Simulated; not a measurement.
Run report: CH4BS, molecular dynamics (part 4 of 5)

Continued. System: CH4BS, multiplicity 2. Method: UKS PBE0/cc-pVDZ. It belongs to a series of runs on one base structure; here: dynamics from the highest image of the converged band.

Geometry of the input (Å):
```
C  -0.9051  0.6257  -0.8470
B  -0.3696  0.1266  0.3637
S  1.4958  -0.6446  0.5182
H  -0.4165  0.4724  -1.8169
H  -1.8573  1.1643  -0.8833
H  0.8878  0.0874  1.5700
H  1.1649  -1.8318  1.0952
```

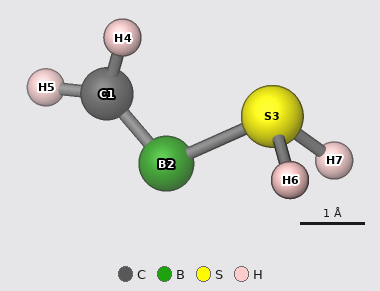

Figure 1. The geometry at step 116 of the log (ball-and-stick view, seen at a tilt; atoms are numbered from 1 in the order of the input).

Trajectory as extended XYZ, continued:
```
7
Properties=species:S:1:pos:R:3:forces:R:3 step=82 time_fs=41.0 energy=-12603.82285 temperature=319.8
C    -0.7899    0.5835   -0.8657   -0.4364   0.2510  -0.8042
B    -0.4511    0.1256    0.4172    0.4462  -0.3460   1.0325
S     1.4166   -0.6133    0.5245   -0.1040   0.3860  -1.5173
H    -0.1499    0.8192   -1.7246    0.1109  -0.1413   0.1410
H    -1.8613    0.7129   -1.0795    0.0546   0.1571   0.0284
H     2.5098   -0.2629    1.2463   -0.0712   0.1490   0.6346
H     1.3024   -1.8611    0.9724   -0.0001  -0.4558   0.4849
7
Properties=species:S:1:pos:R:3:forces:R:3 step=84 time_fs=42.0 energy=-12603.83005 temperature=331.1
C    -0.7849    0.5828   -0.8643   -0.7246   0.1279  -0.5576
B    -0.4523    0.1272    0.4239    0.4312  -0.3507   0.9070
S     1.4153   -0.6138    0.5219   -0.3762   0.2534  -1.6295
H    -0.1359    0.8200   -1.7061    0.2657  -0.0897  -0.0843
H    -1.8582    0.6932   -1.1015    0.2054   0.1874   0.0943
H     2.4885   -0.2329    1.2394    0.1413   0.1432   0.8045
H     1.2992   -1.8648    0.9786    0.0571  -0.2716   0.4656
7
Properties=species:S:1:pos:R:3:forces:R:3 step=86 time_fs=43.0 energy=-12603.84035 temperature=347.1
C    -0.7804    0.5822   -0.8634   -0.8959  -0.0109  -0.2922
B    -0.4531    0.1285    0.4314    0.4076  -0.3396   0.7265
S     1.4140   -0.6142    0.5188   -0.5175   0.0596  -1.6051
H    -0.1194    0.8200   -1.6884    0.3777  -0.0501  -0.2551
H    -1.8531    0.6753   -1.1227    0.2981   0.2263   0.1429
H     2.4684   -0.2015    1.2401    0.2168   0.1043   0.8795
H     1.2966   -1.8710    0.9891    0.1133   0.0103   0.4037
7
Properties=species:S:1:pos:R:3:forces:R:3 step=88 time_fs=44.0 energy=-12603.85717 temperature=373.1
C    -0.7767    0.5816   -0.8627   -0.8655  -0.1353  -0.0826
B    -0.4536    0.1295    0.4396    0.3818  -0.3188   0.5079
S     1.4125   -0.6146    0.5151   -0.4940  -0.0932  -1.4416
H    -0.0993    0.8195   -1.6730    0.3875  -0.0439  -0.3023
H    -1.8452    0.6595   -1.1426    0.3009   0.2717   0.1618
H     2.4504   -0.1691    1.2491    0.1327   0.0127   0.8338
H     1.2950   -1.8771    1.0035    0.1565   0.3068   0.3230
7
Properties=species:S:1:pos:R:3:forces:R:3 step=90 time_fs=45.0 energy=-12603.87895 temperature=406.6
C    -0.7737    0.5808   -0.8621   -0.6129  -0.2281   0.0450
B    -0.4537    0.1303    0.4482    0.3573  -0.2934   0.2668
S     1.4108   -0.6151    0.5111   -0.3346  -0.1390  -1.1711
H    -0.0756    0.8186   -1.6604    0.2732  -0.0772  -0.2120
H    -1.8345    0.6464   -1.1609    0.2107   0.3188   0.1466
H     2.4335   -0.1367    1.2661   -0.0717  -0.1280   0.6796
H     1.2949   -1.8803    1.0210    0.1780   0.5469   0.2451
7
Properties=species:S:1:pos:R:3:forces:R:3 step=92 time_fs=46.0 energy=-12603.89984 temperature=438.8
C    -0.7711    0.5799   -0.8614   -0.1995  -0.2922   0.1200
B    -0.4534    0.1307    0.4570    0.3342  -0.2667   0.0162
S     1.4090   -0.6156    0.5067   -0.1089  -0.0627  -0.8475
H    -0.0493    0.8169   -1.6498    0.0664  -0.1367  -0.0342
H    -1.8218    0.6363   -1.1778    0.0540   0.3627   0.1033
H     2.4159   -0.1055    1.2895   -0.3203  -0.2915   0.4574
H     1.2965   -1.8783    1.0408    0.1740   0.6871   0.1848
7
Properties=species:S:1:pos:R:3:forces:R:3 step=94 time_fs=47.0 energy=-12603.91630 temperature=464.3
C    -0.7687    0.5787   -0.8607    0.2524  -0.3426   0.1933
B    -0.4529    0.1310    0.4658    0.3104  -0.2406  -0.2337
S     1.4072   -0.6161    0.5021    0.1133   0.1157  -0.5250
H    -0.0224    0.8139   -1.6395   -0.1655  -0.1988   0.1507
H    -1.8086    0.6296   -1.1937   -0.1163   0.3994   0.0490
H     2.3953   -0.0770    1.3173   -0.5400  -0.4434   0.2154
H     1.2998   -1.8698    1.0625    0.1457   0.7103   0.1503
7
Properties=species:S:1:pos:R:3:forces:R:3 step=96 time_fs=48.0 energy=-12603.93096 temperature=487.2
C    -0.7661    0.5773   -0.8597    0.6063  -0.3933   0.2974
B    -0.4521    0.1310    0.4745    0.2829  -0.2163  -0.4729
S     1.4055   -0.6165    0.4973    0.2868   0.3611  -0.2438
H     0.0029    0.8090   -1.6279   -0.3533  -0.2425   0.2738
H    -1.7964    0.6268   -1.2092   -0.2349   0.4262   0.0090
H     2.3696   -0.0528    1.3471   -0.6848  -0.5550  -0.0080
H     1.3044   -1.8546    1.0855    0.0970   0.6198   0.1445
7
Properties=species:S:1:pos:R:3:forces:R:3 step=98 time_fs=49.0 energy=-12603.94907 temperature=515.2
C    -0.7630    0.5756   -0.8586    0.7607  -0.4503   0.4359
B    -0.4511    0.1308    0.4827    0.2496  -0.1949  -0.6919
S     1.4038   -0.6169    0.4924    0.3918   0.6317  -0.0253
H     0.0249    0.8018   -1.6136   -0.4485  -0.2563   0.2971
H    -1.7865    0.6281   -1.2245   -0.2510   0.4412   0.0075
H     2.3374   -0.0339    1.3770   -0.7361  -0.6076  -0.1873
H     1.3100   -1.8335    1.1100    0.0335   0.4361   0.1640
7
Properties=species:S:1:pos:R:3:forces:R:3 step=100 time_fs=50.0 energy=-12603.97213 temperature=550.8
C    -0.7593    0.5734   -0.8571    0.6822  -0.5106   0.5966
B    -0.4498    0.1305    0.4903    0.2102  -0.1774  -0.8815
S     1.4023   -0.6171    0.4875    0.4239   0.8781   0.1267
H     0.0427    0.7921   -1.5966   -0.4302  -0.2389   0.2139
H    -1.7789    0.6336   -1.2398   -0.1550   0.4430   0.0545
H     2.2981   -0.0207    1.4050   -0.6931  -0.5914  -0.3066
H     1.3159   -1.8083    1.1361   -0.0379   0.1972   0.1963
7
Properties=species:S:1:pos:R:3:forces:R:3 step=102 time_fs=51.0 energy=-12603.99579 temperature=587.2
C    -0.7551    0.5709   -0.8551    0.4132  -0.5646   0.7634
B    -0.4484    0.1300    0.4971    0.1665  -0.1651  -1.0338
S     1.4008   -0.6170    0.4827    0.3853   1.0438   0.2245
H     0.0565    0.7802   -1.5776   -0.3058  -0.1972   0.0431
H    -1.7727    0.6433   -1.2545    0.0154   0.4310   0.1402
H     2.2523   -0.0132    1.4302   -0.5642  -0.5031  -0.3553
H     1.3214   -1.7812    1.1640   -0.1103  -0.0447   0.2179
7
Properties=species:S:1:pos:R:3:forces:R:3 step=104 time_fs=52.0 energy=-12604.01317 temperature=614.0
C    -0.7505    0.5680   -0.8525    0.0538  -0.5977   0.9119
B    -0.4468    0.1293    0.5030    0.1222  -0.1601  -1.1421
S     1.3995   -0.6166    0.4779    0.2837   1.0771   0.2928
H     0.0673    0.7664   -1.5582   -0.1142  -0.1454  -0.1721
H    -1.7664    0.6571   -1.2678    0.1957   0.4069   0.2397
H     2.2012   -0.0104    1.4520   -0.3649  -0.3462  -0.3282
H     1.3258   -1.7545    1.1940   -0.1764  -0.2347   0.1979
7
Properties=species:S:1:pos:R:3:forces:R:3 step=106 time_fs=53.0 energy=-12604.01973 temperature=624.1
C    -0.7459    0.5645   -0.8492   -0.2678  -0.5942   1.0030
B    -0.4451    0.1285    0.5079    0.0827  -0.1646  -1.2009
S     1.3983   -0.6158    0.4732    0.1353   0.9555   0.3623
H     0.0771    0.7512   -1.5405    0.0756  -0.1022  -0.3685
H    -1.7583    0.6748   -1.2789    0.3243   0.3751   0.3249
H     2.1465   -0.0109    1.4707   -0.1200  -0.1347  -0.2313
H     1.3286   -1.7299    1.2259   -0.2301  -0.3349   0.1106
7
Properties=species:S:1:pos:R:3:forces:R:3 step=108 time_fs=54.0 energy=-12604.01520 temperature=617.2
C    -0.7415    0.5606   -0.8451   -0.4355  -0.5429   0.9897
B    -0.4433    0.1276    0.5117    0.0532  -0.1813  -1.2061
S     1.3971   -0.6148    0.4686   -0.0312   0.7049   0.4634
H     0.0875    0.7350   -1.5262    0.1838  -0.0847  -0.4810
H    -1.7470    0.6961   -1.2869    0.3626   0.3424   0.3742
H     2.0907   -0.0127    1.4872    0.1339   0.1025  -0.0909
H     1.3292   -1.7085    1.2587   -0.2667  -0.3409  -0.0493
7
Properties=species:S:1:pos:R:3:forces:R:3 step=110 time_fs=55.0 energy=-12604.00191 temperature=596.7
C    -0.7375    0.5562   -0.8402   -0.3906  -0.4450   0.8441
B    -0.4414    0.1265    0.5145    0.0376  -0.2119  -1.1562
S     1.3959   -0.6136    0.4642   -0.1785   0.3970   0.6244
H     0.0996    0.7180   -1.5164    0.1593  -0.0982  -0.4732
H    -1.7324    0.7207   -1.2913    0.3020   0.3160   0.3784
H     2.0362   -0.0135    1.5029    0.3533   0.3219   0.0429
H     1.3272   -1.6904    1.2911   -0.2831  -0.2798  -0.2604
7
Properties=species:S:1:pos:R:3:forces:R:3 step=112 time_fs=56.0 energy=-12603.98260 temperature=566.9
C    -0.7337    0.5515   -0.8346   -0.1628  -0.3144   0.5767
B    -0.4396    0.1252    0.5162    0.0375  -0.2566  -1.0522
S     1.3946   -0.6123    0.4599   -0.2730   0.1210   0.8672
H     0.1132    0.7001   -1.5112    0.0110  -0.1339  -0.3583
H    -1.7150    0.7483   -1.2921    0.1641   0.3001   0.3424
H     1.9851   -0.0113    1.5189    0.5017   0.4767   0.1076
H     1.3226   -1.6749    1.3210   -0.2785  -0.1930  -0.4834
7
Properties=species:S:1:pos:R:3:forces:R:3 step=114 time_fs=57.0 energy=-12603.95995 temperature=531.9
C    -0.7301    0.5465   -0.8286    0.1406  -0.1677   0.2277
B    -0.4377    0.1236    0.5170    0.0518  -0.3136  -0.8981
S     1.3933   -0.6109    0.4559   -0.3011  -0.0541   1.1936
H     0.1268    0.6808   -1.5093   -0.1990  -0.1740  -0.1902
H    -1.6959    0.7788   -1.2897   -0.0037   0.2922   0.2853
H     1.9386   -0.0046    1.5359    0.5659   0.5350   0.0583
H     1.3153   -1.6613    1.3462   -0.2545  -0.1178  -0.6767
7
Properties=species:S:1:pos:R:3:forces:R:3 step=116 time_fs=58.0 energy=-12603.93726 temperature=496.9
C    -0.7264    0.5414   -0.8223    0.3854  -0.0115  -0.1583
B    -0.4357    0.1218    0.5170    0.0764  -0.3789  -0.7013
S     1.3919   -0.6095    0.4523   -0.2740  -0.1016   1.5703
H     0.1385    0.6599   -1.5092   -0.3930  -0.2030  -0.0324
H    -1.6770    0.8121   -1.2845   -0.1412   0.2799   0.2355
H     1.8976    0.0072    1.5533    0.5610   0.4941  -0.1052
H     1.3055   -1.6488    1.3650   -0.2146  -0.0790  -0.8086
7
Properties=species:S:1:pos:R:3:forces:R:3 step=118 time_fs=59.0 energy=-12603.91821 temperature=467.5
C    -0.7224    0.5363   -0.8162    0.4670   0.1606  -0.5447
B    -0.4337    0.1197    0.5163    0.1058  -0.4468  -0.4737
S     1.3904   -0.6082    0.4492   -0.2174  -0.0347   1.9316
H     0.1465    0.6371   -1.5095   -0.5118  -0.2132   0.0662
H    -1.6593    0.8481   -1.2771   -0.1982   0.2446   0.2185
H     1.8619    0.0237    1.5698    0.5186   0.3787  -0.3379
H     1.2938   -1.6371    1.3761   -0.1640  -0.0893  -0.8600
7
Properties=species:S:1:pos:R:3:forces:R:3 step=120 time_fs=60.0 energy=-12603.90539 temperature=447.6
C    -0.7180    0.5313   -0.8106    0.3463   0.3575  -0.8953
B    -0.4316    0.1171    0.5152    0.1333  -0.5095  -0.2324
S     1.3888   -0.6068    0.4466   -0.1546   0.1126   2.2045
H     0.1497    0.6122   -1.5092   -0.5268  -0.2053   0.0800
H    -1.6434    0.8863   -1.2675   -0.1594   0.1713   0.2425
H     1.8311    0.0438    1.5829    0.4692   0.2260  -0.5753
H     1.2804   -1.6263    1.3791   -0.1080  -0.1526  -0.8240
7
Properties=species:S:1:pos:R:3:forces:R:3 step=122 time_fs=61.0 energy=-12603.89903 temperature=437.8
C    -0.7133    0.5267   -0.8056    0.0550   0.5766  -1.1674
B    -0.4293    0.1141    0.5140    0.1523  -0.5583   0.0000
S     1.3872   -0.6055    0.4447   -0.0989   0.3008   2.3349
H     0.1479    0.5853   -1.5082   -0.4376  -0.1849   0.0049
H    -1.6290    0.9262   -1.2556   -0.0512   0.0596   0.2928
H     1.8049    0.0660    1.5906    0.4318   0.0706  -0.7602
H     1.2660   -1.6169    1.3742   -0.0512  -0.2643  -0.7050
7
Properties=species:S:1:pos:R:3:forces:R:3 step=124 time_fs=62.0 energy=-12603.89775 temperature=435.7
C    -0.7086    0.5224   -0.8016   -0.3234   0.7996  -1.3228
B    -0.4270    0.1106    0.5127    0.1578  -0.5849   0.1982
S     1.3855   -0.6040    0.4435   -0.0555   0.4893   2.3014
H     0.1419    0.5568   -1.5072   -0.2711  -0.1603  -0.1417
H    -1.6151    0.9667   -1.2409    0.0739  -0.0726   0.3399
H     1.7828    0.0889    1.5911    0.4144  -0.0623  -0.8552
H     1.2512   -1.6102    1.3626    0.0040  -0.4089  -0.5198
7
Properties=species:S:1:pos:R:3:forces:R:3 step=126 time_fs=63.0 energy=-12603.90076 temperature=440.4
C    -0.7042    0.5188   -0.7987   -0.6796   0.9973  -1.3501
B    -0.4245    0.1066    0.5116    0.1475  -0.5827   0.3393
S     1.3839   -0.6024    0.4429   -0.0286   0.6323   2.1153
H     0.1334    0.5266   -1.5076   -0.0805  -0.1387  -0.3182
H    -1.6006    1.0064   -1.2230    0.1638  -0.1967   0.3549
H     1.7647    0.1113    1.5835    0.4184  -0.1558  -0.8406
H     1.2363   -1.6073    1.3460    0.0590  -0.5555  -0.3006
7
Properties=species:S:1:pos:R:3:forces:R:3 step=128 time_fs=64.0 energy=-12603.90899 temperature=453.2
C    -0.7002    0.5161   -0.7968   -0.9051   1.1376  -1.2773
B    -0.4218    0.1021    0.5108    0.1226  -0.5492   0.4082
S     1.3822   -0.6006    0.4430   -0.0262   0.6764   1.8134
H     0.1241    0.4952   -1.5109    0.0622  -0.1217  -0.4634
H    -1.5844    1.0443   -1.2017    0.1842  -0.2844   0.3202
H     1.7506    0.1322    1.5679    0.4430  -0.1989  -0.7100
H     1.2221   -1.6097    1.3266    0.1193  -0.6599  -0.0911
7
Properties=species:S:1:pos:R:3:forces:R:3 step=130 time_fs=65.0 energy=-12603.92255 temperature=474.0
C    -0.6971    0.5142   -0.7959   -0.9247   1.1919  -1.1575
B    -0.4191    0.0970    0.5103    0.0866  -0.4853   0.4005
S     1.3805   -0.5986    0.4437   -0.0593   0.5728   1.4439
H     0.1153    0.4625   -1.5187    0.0930  -0.1013  -0.5166
H    -1.5666    1.0795   -1.1774    0.1253  -0.3169   0.2337
H     1.7407    0.1512    1.5455    0.4862  -0.1861  -0.4696
H     1.2090   -1.6184    1.3063    0.1929  -0.6751   0.0657
7
Properties=species:S:1:pos:R:3:forces:R:3 step=132 time_fs=66.0 energy=-12603.93656 temperature=495.5
C    -0.6946    0.5132   -0.7960   -0.7317   1.1437  -1.0358
B    -0.4163    0.0916    0.5102    0.0440  -0.3956   0.3223
S     1.3788   -0.5965    0.4448   -0.1338   0.3027   1.0551
H     0.1073    0.4289   -1.5314   -0.0079  -0.0638  -0.4499
H    -1.5476    1.1117   -1.1508    0.0010  -0.2910   0.1074
H     1.7355    0.1685    1.5188    0.5434  -0.1226  -0.1455
H     1.1977   -1.6335    1.2865    0.2851  -0.5734   0.1465
7
Properties=species:S:1:pos:R:3:forces:R:3 step=134 time_fs=67.0 energy=-12603.94218 temperature=504.0
C    -0.6927    0.5132   -0.7969   -0.3990   1.0020  -0.9252
B    -0.4134    0.0858    0.5104   -0.0015  -0.2859   0.1878
S     1.3771   -0.5942    0.4462   -0.2408  -0.0968   0.6921
H     0.0992    0.3948   -1.5483   -0.2022   0.0010  -0.2855
H    -1.5287    1.1412   -1.1232   -0.1531  -0.2242  -0.0359
H     1.7356    0.1846    1.4906    0.6033  -0.0328   0.2083
H     1.1892   -1.6540    1.2681    0.3933  -0.3634   0.1583
7
Properties=species:S:1:pos:R:3:forces:R:3 step=136 time_fs=68.0 energy=-12603.93445 temperature=492.2
C    -0.6912    0.5140   -0.7986   -0.0494   0.8084  -0.8114
B    -0.4105    0.0797    0.5108   -0.0476  -0.1621   0.0164
S     1.3752   -0.5920    0.4478   -0.3520  -0.5317   0.4017
H     0.0891    0.3606   -1.5678   -0.4160   0.0906  -0.0822
H    -1.5112    1.1685   -1.0960   -0.2872  -0.1527  -0.1691
H     1.7413    0.2004    1.4644    0.6460   0.0365   0.5129
H     1.1844   -1.6780    1.2512    0.5062  -0.0890   0.1317
7
Properties=species:S:1:pos:R:3:forces:R:3 step=138 time_fs=69.0 energy=-12603.91818 temperature=467.3
C    -0.6897    0.5155   -0.8009    0.1993   0.6240  -0.6714
B    -0.4077    0.0735    0.5112   -0.0932  -0.0298  -0.1712
S     1.3733   -0.5899    0.4495   -0.4276  -0.8847   0.2262
H     0.0751    0.3273   -1.5883   -0.5781   0.1902   0.0955
H    -1.4964    1.1943   -1.0704   -0.3552  -0.1203  -0.2700
H     1.7533    0.2165    1.4430    0.6470   0.0302   0.6893
H     1.1845   -1.7028    1.2355    0.6078   0.1905   0.1016
7
Properties=species:S:1:pos:R:3:forces:R:3 step=140 time_fs=70.0 energy=-12603.90337 temperature=444.5
C    -0.6880    0.5174   -0.8037    0.2805   0.5014  -0.4855
B    -0.4050    0.0673    0.5114   -0.1383   0.1056  -0.3552
S     1.3713   -0.5881    0.4513   -0.4335  -1.0700   0.1803
H     0.0556    0.2959   -1.6078   -0.6445   0.2792   0.2006
H    -1.4849    1.2189   -1.0473   -0.3361  -0.1555  -0.3298
H     1.7714    0.2328    1.4282    0.5879  -0.0838   0.6973
H     1.1904   -1.7258    1.2209    0.6841   0.4230   0.0925
7
Properties=species:S:1:pos:R:3:forces:R:3 step=142 time_fs=71.0 energy=-12603.89611 temperature=433.3
C    -0.6861    0.5198   -0.8069    0.1936   0.4596  -0.2418
B    -0.4024    0.0611    0.5113   -0.1824   0.2390  -0.5197
S     1.3691   -0.5867    0.4532   -0.3576  -1.0691   0.2332
H     0.0300    0.2670   -1.6255   -0.6023   0.3388   0.2103
H    -1.4766    1.2420   -1.0274   -0.2462  -0.2541  -0.3542
H     1.7951    0.2483    1.4199    0.4686  -0.2904   0.5576
H     1.2028   -1.7448    1.2071    0.7262   0.5762   0.1146
7
Properties=species:S:1:pos:R:3:forces:R:3 step=144 time_fs=72.0 energy=-12603.89604 temperature=433.1
C    -0.6841    0.5225   -0.8104   -0.0078   0.4798   0.0567
B    -0.3999    0.0552    0.5107   -0.2243   0.3651  -0.6524
S     1.3668   -0.5855    0.4551   -0.2127  -0.9245   0.3220
H    -0.0013    0.2415   -1.6412   -0.4659   0.3574   0.1269
H    -1.4707    1.2627   -1.0108   -0.1292  -0.3809  -0.3557
H     1.8232    0.2609    1.4169    0.3085  -0.5341   0.3352
H     1.2222   -1.7583    1.1945    0.7314   0.6372   0.1673
7
Properties=species:S:1:pos:R:3:forces:R:3 step=146 time_fs=73.0 energy=-12603.90105 temperature=440.9
C    -0.6821    0.5256   -0.8137   -0.2425   0.5187   0.3808
B    -0.3977    0.0496    0.5096   -0.2619   0.4787  -0.7441
S     1.3645   -0.5846    0.4572   -0.0265  -0.7038   0.3840
H    -0.0370    0.2193   -1.6557   -0.2721   0.3354  -0.0202
H    -1.4660    1.2797   -0.9977   -0.0348  -0.4877  -0.3458
H     1.8543    0.2685    1.4171    0.1360  -0.7491   0.1018
H     1.2485   -1.7658    1.1834    0.7019   0.6079   0.2435
7
Properties=species:S:1:pos:R:3:forces:R:3 step=148 time_fs=74.0 energy=-12603.91155 temperature=457.2
C    -0.6802    0.5291   -0.8168   -0.4266   0.5246   0.6704
B    -0.3957    0.0444    0.5078   -0.2928   0.5752  -0.7879
S     1.3621   -0.5839    0.4593    0.1717  -0.4714   0.3812
H    -0.0753    0.2003   -1.6704   -0.0736   0.2891  -0.1739
H    -1.4616    1.2921   -0.9878    0.0006  -0.5338  -0.3305
H     1.8867    0.2689    1.4183   -0.0223  -0.8854  -0.0908
H     1.2815   -1.7675    1.1747    0.6430   0.5017   0.3315
7
Properties=species:S:1:pos:R:3:forces:R:3 step=150 time_fs=75.0 energy=-12603.92963 temperature=485.1
C    -0.6787    0.5331   -0.8193   -0.4970   0.4520   0.8481
B    -0.3939    0.0398    0.5053   -0.3156   0.6517  -0.7793
S     1.3598   -0.5834    0.4616    0.3578  -0.2798   0.3051
H    -0.1144    0.1840   -1.6868    0.0789   0.2472  -0.2621
H    -1.4574    1.2994   -0.9811   -0.0379  -0.4986  -0.3110
H     1.9189    0.2609    1.4187   -0.1476  -0.9164  -0.2148
H     1.3207   -1.7645    1.1692    0.5613   0.3440   0.4140
```

Time and hardware: the PBE0/cc-pVDZ dynamics run behind this (7 atoms in its input) took 2.1 min on 2 threads of AMD EPYC 9B45 (Zen 5), with a peak memory of 0.17 GiB. Command: `dft run input.yaml --threads 2 --pin off --max-ram 3072MiB --backend cpu --events-out ev --progress --plain --runs-dir out`. The host was shared, so the time is rough. The program was a development build.
